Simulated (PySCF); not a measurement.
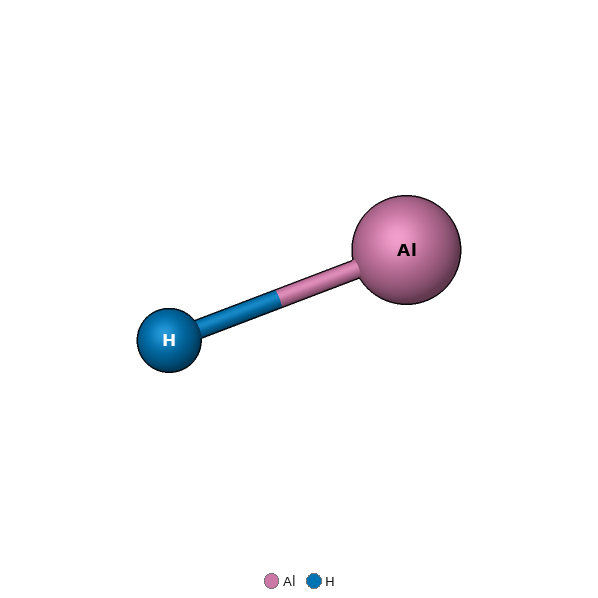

Figure made from data computed with PySCF.

Ball-and-stick drawing of a structure. Every bond is drawn as one stick, whatever its order.

Question: What is the molecular formula?

Answer: AlH, 2 atoms: 1 aluminium and 1 hydrogen.

Question: Give the symmetry (Schoenflies symbol).

Answer: C∞v.

Question: Write the SMILES.

Answer: [AlH]

Question: How many bonds of each kind are drawn?

Answer: 1 Al–H.

The PBE0-D3(BJ)/def2-SVP geometry optimisation behind this (2 atoms in its input) needed 0.59 s of wall time on one thread of Intel Xeon Platinum 8488C, with a peak memory of 0.21 GiB. The host was shared with other jobs.
